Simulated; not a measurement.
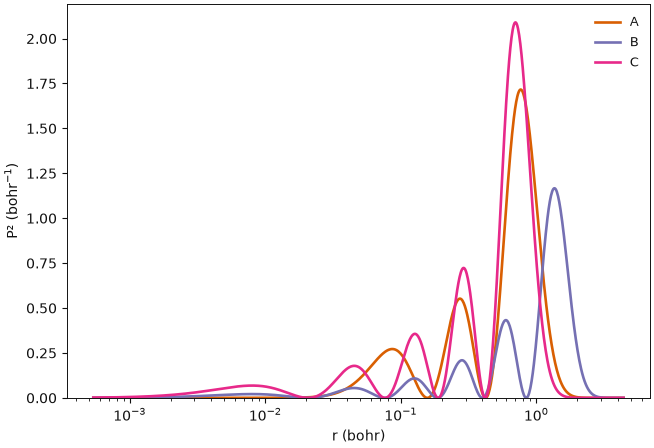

System: Np¹⁴⁺ (Z = 93, 79 electrons), configuration [Xe] 4f14 5d10 6s1 (high spin). The calculation used the in-house radial solver at this level: non-relativistic Kohn-Sham, r2SCAN, spin-polarised, spherical densities, point nucleus.

The plot shows the radial probability densities P² of 6s up, 5d up and 5s up.

Question: Which curve belongs to which orbital?

Answer: A is 5d up; B is 6s up; C is 5s up. 5s up: outer maximum at 0.701 bohr, ⟨r⟩ = 0.732 bohr, 4 nodes, eigenvalue −478.2 eV; 5d up: outer maximum at 0.766 bohr, ⟨r⟩ = 0.822 bohr, 2 nodes, eigenvalue −331.7 eV; 6s up: outer maximum at 1.36 bohr, ⟨r⟩ = 1.38 bohr, 5 nodes, eigenvalue −223.1 eV.

The run behind this took 0.29 s (wall time) on one thread (processor not recorded).
